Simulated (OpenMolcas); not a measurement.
Energy and gradient calculation, with input and output: HgCl$_{2}$ (part 2 of 2)

The same run, continued: HgCl$_{2}$, SMILES [Cl][Hg][Cl]; RI-MP2/def2-SV(P), RHF (OpenMolcas 26.06). The geometry comes from this level: GFN2-xTB.

Geometry of the input (Å):
```
Hg -0.0061  -0.0035  0.0008
Cl -0.0147  -0.0203  2.3011
Cl 0.0208  0.0238  -2.3019
```

Log, continued
```
::    Total SCF energy                              -1071.2858436631
      One-electron energy                           -1917.9204402201
      Two-electron energy                             657.0764578495
      Nuclear repulsion energy                        189.5581387076
      Kinetic energy (interpolated)                   969.9092917415
      Virial theorem                                    1.1045216834
      Total spin, S(S+1)                                0.0000000000
      Total spin, S                                     0.0000000000
      Max non-diagonal density matrix element           0.0000016267
      Max non-diagonal Fock matrix element              0.0000001643

      All orbitals with orbital energies smaller than  E(LUMO)+0.5 are printed

++    Molecular orbitals:
      -------------------

      Title: SCF orbitals

      Molecular orbitals for symmetry species 1: a

          Orbital            1         2         3         4         5         6         7         8         9        10
          Energy         -104.7811 -104.7808  -10.5421  -10.5417   -8.0168   -8.0164   -8.0140   -8.0140   -8.0137   -8.0137
          Occ. No.          2.0000    2.0000    2.0000    2.0000    2.0000    2.0000    2.0000    2.0000    2.0000    2.0000

          Orbital           11        12        13        14        15        16        17        18        19        20
          Energy           -5.1608   -3.1562   -3.1498   -3.1498   -1.0737   -1.0521   -0.7337   -0.7337   -0.7295   -0.7171
          Occ. No.          2.0000    2.0000    2.0000    2.0000    2.0000    2.0000    2.0000    2.0000    2.0000    2.0000

          Orbital           21        22        23        24        25        26        27        28        29        30
          Energy           -0.7171   -0.5101   -0.4667   -0.4608   -0.4608   -0.4387   -0.4387    0.0361    0.0756    0.0757
          Occ. No.          2.0000    2.0000    2.0000    2.0000    2.0000    2.0000    2.0000    0.0000    0.0000    0.0000

          Orbital           31        32
          Energy            0.2228    0.2239
          Occ. No.          0.0000    0.0000

--

++    Molecular charges:
      ------------------

      Mulliken charges per centre and basis function type
      ---------------------------------------------------

                HG1     CL2     CL3
      1s       2.8795  5.9627  5.9627
      2px      2.0995  3.9341  3.9342
      2pz      2.1432  3.5547  3.5546
      2py      2.0995  3.9340  3.9342
      3d2+     1.9999  0.0001  0.0001
      3d1+     2.0268  0.0027  0.0027
      3d0      1.9231  0.0099  0.0098
      3d1-     2.0268  0.0027  0.0027
      3d2-     1.9999  0.0001  0.0001
      Total   19.1981 17.4009 17.4010

      N-E      0.8019 -0.4009 -0.4010

      Total electronic charge=   54.000000

      Total            charge=   -0.000000
--

++    Molecular properties:
      ---------------------

      Charge (e):
                      =   -0.0000
      Dipole Moment (debye):
      Origin of the operator (angstrom)=   -0.0037   -0.0022    0.0005
                   X= -3.2401E-02               Y= -1.8743E-02               Z=  1.1761E-02           Total=  3.9235E-02
      Quadrupole Moment (debye*angstrom):
      Origin of the operator (angstrom)=   -0.0037   -0.0022    0.0005
                  XX= -4.6976E+01              XY= -1.2187E-03              XZ=  1.2464E-01              YY= -4.6976E+01
                  YZ=  1.5506E-01              ZZ= -6.3137E+01
      In traceless form (debye*angstrom)
                  XX=  8.0811E+00              XY= -1.8281E-03              XZ=  1.8696E-01              YY=  8.0804E+00
                  YZ=  2.3259E-01              ZZ= -1.6162E+01
--

--- Stop Module: scf /rc=_RC_ALL_IS_WELL_ ---
--- Module scf spent 1 second ---

--- Start Module: mbpt2 ---

                                               &MBPT2

                       available to each process: 800 MB of memory, 1 thread

WARNING!
Default frozen orbitals as non valence orbitals is overwritten by user input.
Default values:  10

      Cartesian coordinates in angstrom:
      -----------------------------------------------------
      No.  Label        X            Y            Z
      -----------------------------------------------------
       1   HG1       -0.00608000  -0.00351000   0.00082000
       2   CL2       -0.01470000  -0.02032000   2.30110000
       3   CL3        0.02078000   0.02383000  -2.30192000
      -----------------------------------------------------
      Nuclear repulsion energy =  189.55813871

      Contents of RUNFILE file:
      -------------------------

      Symmetry species                           1
                                                 a
      Number of basis functions                 61
      Frozen occupied orbitals                  10
      Active occupied orbitals                  17
      Active external orbitals                  34
      Deleted external orbitals                  0

      Reference numbers of frozen occupied orbitals according to the original input sequence
      symmetry species 1                        1  2  3  4  5  6  7  8  9 10

      Energies of the active occupied orbitals

      symmetry species 1                    -5.160781     -3.156204     -3.149802     -3.149802     -1.073749
                                            -1.052093     -0.733674     -0.733673     -0.729528     -0.717079
                                            -0.717079     -0.510124     -0.466714     -0.460835     -0.460833
                                            -0.438720     -0.438719

      Energies of the active external orbitals

      symmetry species 1                     0.036066      0.075647      0.075664      0.222811      0.223944
                                             0.577319      0.577319      0.588109      0.588119      0.754604
                                             0.755102      0.814808      0.882595      0.944679      0.944686
                                             1.051969      1.051969      1.064412      1.064412      1.074497
                                             1.074502      1.097718      1.097723      1.186881      1.200314
                                             1.200343      1.245927      1.314830      1.314834      1.565577
                                             1.748588      2.607678     33.696772    121.644423

      ********************************************************************************************************
      *                                               Results                                                *
      ********************************************************************************************************

       SCF energy                           =    -1071.2858436631 a.u.
       Second-order correlation energy      =       -0.3787423390 a.u.
       ( Opposite-Spin contribution         =       -0.2685138839 )

       Total energy                         =    -1071.6645860021 a.u.

       Reference weight ( Cref**2 )         =        0.88018

::    Total MBPT2 energy                            -1071.6645860021

++    Molecular properties:
      ---------------------

      Charge (e):
                      =   -0.0000
      Dipole Moment (debye):
      Origin of the operator (angstrom)=   -0.0037   -0.0022    0.0005
                   X= -2.4857E-02               Y= -1.4387E-02               Z=  1.0511E-02           Total=  3.0583E-02
      Quadrupole Moment (debye*angstrom):
      Origin of the operator (angstrom)=   -0.0037   -0.0022    0.0005
                  XX= -4.7673E+01              XY= -9.1354E-04              XZ=  9.4286E-02              YY= -4.7673E+01
                  YZ=  1.1730E-01              ZZ= -5.9899E+01
      In traceless form (debye*angstrom)
                  XX=  6.1131E+00              XY= -1.3703E-03              XZ=  1.4143E-01              YY=  6.1125E+00
                  YZ=  1.7594E-01              ZZ= -1.2226E+01
--

       Zeroth-order energy (E0)             =     -414.2093858136 a.u.

       Shanks-type energy S1(E)             =    -1071.6648044371 a.u.

--- Stop Module: mbpt2 /rc=_RC_ALL_IS_WELL_ ---
--- Module mbpt2 spent 1 second ---

--- Start Module: alaska ---

                                              &ALASKA

                       available to each process: 800 MB of memory, 1 thread

                     Threshold for contributions to the gradient: 1.000E-07

                    ********************************************
                    * Symmetry Adapted Cartesian Displacements *
                    ********************************************

           Irreducible representation : a
           Basis function(s) of irrep: x, y, xy, Rz, z, xz, Ry, yz, Rx, I

 Basis Label        Type   Center Phase
   1   HG1          x         1     1
   2   HG1          y         1     1
   3   HG1          z         1     1
   4   CL2          x         2     1
   5   CL2          y         2     1
   6   CL2          z         2     1
   7   CL3          x         3     1
   8   CL3          y         3     1
   9   CL3          z         3     1

                     No automatic utilization of translational and rotational invariance of the energy is employed.

 RI-ERI gradients!

 **************************************************
 *              Molecular gradients               *
 **************************************************

  Irreducible representation: a
 ------------------------------------------------------------------------------------------
                              X                       Y                       Z
 ------------------------------------------------------------------------------------------
  HG1              -3.15204558330895E-04   -1.86128231360744E-04    8.50700040356239E-04
  CL2               1.51369641736523E-04    8.64097550511422E-05    1.69277174222771E-04
  CL3               1.63834916594274E-04    9.97184763102954E-05   -1.01997721452918E-03
 ------------------------------------------------------------------------------------------

--- Stop Module: alaska /rc=_RC_ALL_IS_WELL_ ---

.##################.
.# Happy landing! #.
.##################.

    Timing: Wall=4.33 User=3.75 System=0.58
```

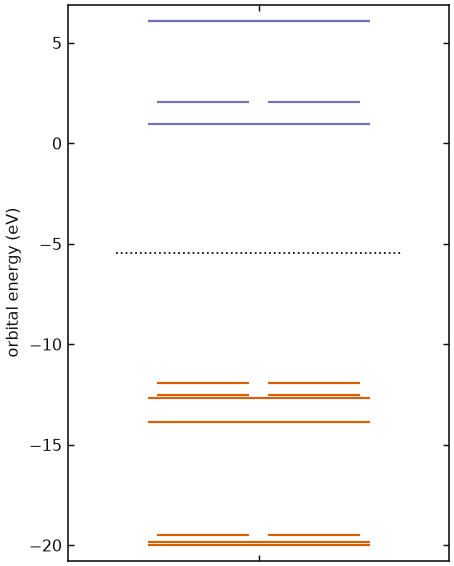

*Orbital energies near the frontier (SCF reference); the dotted line parts filled from empty levels, and levels within 0.02 eV of each other stand side by side.*

Highest filled −11.94 eV, lowest empty 0.98 eV, 12.92 eV apart.

Summary

```json
{"quantity": "outcome", "value": "converged"}
{"quantity": "total energy", "value": "−1071.664586 hartree"}
{"quantity": "SCF energy", "value": "−1071.285844 hartree"}
{"quantity": "MP2 energy", "value": "−1071.664586 hartree"}
{"quantity": "correlation energy", "value": "−0.378742 hartree"}
{"quantity": "basis functions", "value": "61"}
{"quantity": "largest force", "value": "0.053 eV/Å"}
{"quantity": "HOMO of the SCF reference", "value": "−11.94 eV"}
{"quantity": "LUMO of the SCF reference", "value": "0.98 eV"}
{"quantity": "wall time", "value": "4.5 s"}
{"quantity": "peak memory", "value": "0.1 GiB"}
```

Remarks

Settings noted for this run: iter set to 100 (from default); mem set to 800 (from default); fermi set to 4 (from default).

Hardware used: one thread of Arm Neoverse V2. The host was shared with other jobs.
